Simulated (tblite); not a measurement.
# Frequency calculation, with input and output: WH2O4

WH2O4, SMILES [O]=[W](=[O])([OH])[OH], computed with GFN1-xTB, R-SCC (tblite 0.8.0).

The geometry was optimised with GFN1-xTB.

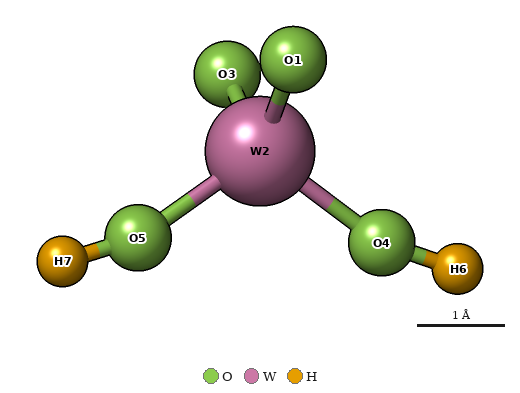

Fig. 1: The input geometry (ball-and-stick view, seen at a tilt; atoms are numbered from 1 in the order of the input). Sticks mark near contacts. Bond lengths as drawn: H–O 0.95 Å and O–W 1.70 to 1.79 Å.

Input file (xtb_job.py):
```python
import json
import numpy as np
from tblite.interface import Calculator
from ase.data import atomic_masses

symbols = ["O", "W", "O", "O", "O", "H", "H"]
numbers = np.array([8, 74, 8, 8, 8, 1, 1])
positions = np.array([
    [-1.263929, 1.481000, -0.032936],
    [-0.085005, 0.294974, 0.244712],
    [0.667623, 0.572124, 1.738144],
    [-0.861192, -1.317494, 0.263105],
    [1.140583, 0.359934, -1.057748],
    [-1.422908, -2.052944, 0.494194],
    [1.824828, 0.662395, -1.649471],
]) / 0.5291772

calc = Calculator("GFN1-xTB", numbers, positions, charge=0, uhf=0)
calc.set("verbosity", 0)
calc.set("accuracy", 1)
res = calc.singlepoint()
h = 0.005  # bohr
n = positions.size
H, D = np.zeros((n, n)), np.zeros((n, 3))
for a in range(n):
    g, d = [], []
    for sign in (1, -1):
        x = positions.ravel().copy()
        x[a] += sign * h
        calc.update(x.reshape(-1, 3))
        y = calc.singlepoint()
        g.append(y.get('gradient').ravel())
        d.append(y.get('dipole'))
    H[a], D[a] = (g[0] - g[1]) / (2 * h), (d[0] - d[1]) / (2 * h)
mass = np.repeat(atomic_masses[numbers], 3)
H = (H + H.T) / 2 / np.sqrt(np.outer(mass, mass))
# project out translations and rotations
com = positions - atomic_masses[numbers] @ positions / atomic_masses[numbers].sum()
T = [np.tile(v, len(numbers)) for v in np.eye(3)] + [np.cross(com, v).ravel() for v in np.eye(3)]
U, sv, _ = np.linalg.svd((np.array(T) * np.sqrt(mass)).T)
Q = U[:, (sv > 1e-3 * sv.max()).sum():]
w, V = np.linalg.eigh(Q.T @ H @ Q)
freq = np.sign(w) * np.sqrt(np.abs(w)) * 5140.487
inten = (((Q @ V).T / np.sqrt(mass)) @ D) ** 2
inten = inten.sum(axis=1) * 974.88
print(f"E = {res.get('energy'):.8f} Eh, max gradient {np.abs(res.get('gradient')).max():.2e} Eh/bohr")
print("mode   frequency/cm^-1   IR/(km/mol)")
for i, (v, s) in enumerate(zip(freq, inten), 1):
    print(f"{i:4d} {v:14.2f} {s:14.3f}")
zpe = freq[freq > 0].sum() / 2 / 219474.63
print(f"imaginary modes: {(freq < -10).sum()}, zero-point energy {zpe:.6f} Eh = {zpe * 627.5095:.4f} kcal/mol")
out = {k: np.asarray(res.get(k)).tolist() for k in ("energy", "gradient", "charges", "dipole", "orbital-energies", "orbital-occupations")}
out.update(symbols=symbols, positions=(positions * 0.529177210903).tolist(), frequencies=freq.tolist(), intensities=inten.tolist(), zpe=zpe)
json.dump(out, open("results.json", "w"))
```

Run on 1 thread of Intel Xeon @ 2.70GHz, 189 GiB of memory available, shared host.

Run as:
```bash
python xtb_job.py
```

Log:
```
E = -22.39184247 Eh, max gradient 2.66e-05 Eh/bohr
mode   frequency/cm^-1   IR/(km/mol)
   1         166.88        111.206
   2         173.59          0.055
   3         176.39          1.541
   4         202.99         86.702
   5         275.33          0.014
   6         289.65         50.204
   7         310.59        613.504
   8         385.73        651.018
   9         414.54        127.687
  10         728.66         73.723
  11         732.67        154.178
  12        1046.65         58.898
  13        1071.46        133.578
  14        3753.17        195.425
  15        3755.52         25.058
imaginary modes: 0, zero-point energy 0.030718 Eh = 19.2761 kcal/mol
```

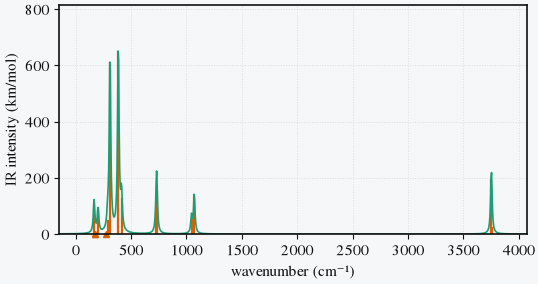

Fig. 2: Harmonic infrared spectrum, unscaled: sticks (degenerate modes added up, dark ones marked on the axis) with a Lorentzian envelope of 16 cm⁻¹ full width, scaled to the tallest stick. 15 modes from 167 to 3756 cm⁻¹, none imaginary. The strongest line is at 386 cm⁻¹ (651 km/mol). All modes, in cm⁻¹ (km/mol): 167 (111), 174 (0.1), 176 (1.5), 203 (87), 275 (0.0), 290 (50), 311 (614), 386 (651), 415 (128), 729 (74), 733 (154), 1047 (59), 1071 (134), 3753 (195), 3756 (25).

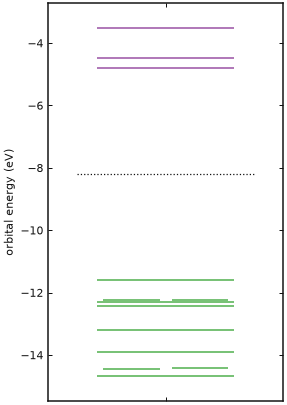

Fig. 3: Orbital energies near the frontier; the dotted line parts filled from empty levels, and levels within 0.02 eV of each other stand side by side. Highest filled −11.59 eV, lowest empty −4.80 eV, 6.79 eV apart.

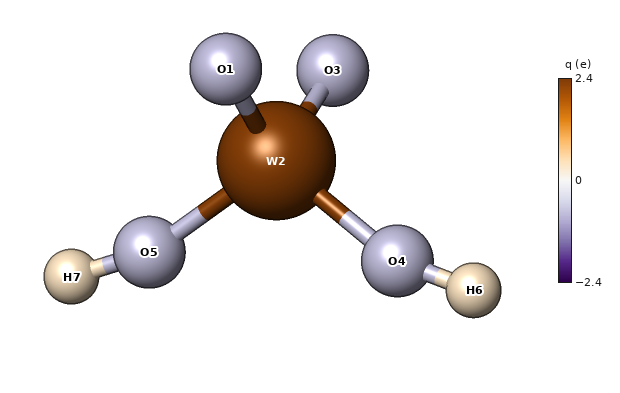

Fig. 4: Mulliken charges, as the colour of each atom (ball-and-stick view, seen at a tilt; atoms are numbered from 1 in the order of the input). By element: O −0.78 to −0.76, W +2.33 and H +0.38 e.

Results in brief:

| quantity | value |
| --- | --- |
| outcome | converged |
| total energy | −22.391842 hartree |
| basis functions | 29 |
| largest force | 0.002 eV/Å |
| HOMO | −11.59 eV |
| LUMO | −4.80 eV |
| zero-point energy | 0.030718 hartree |
| dipole moment | 6.97 D |
| wavenumbers, lowest and highest | 167 and 3756 cm⁻¹ |
| wall time | 0.64 s |
| peak memory | 0.11 GiB |

Settings chosen away from the usual ones: displacement.
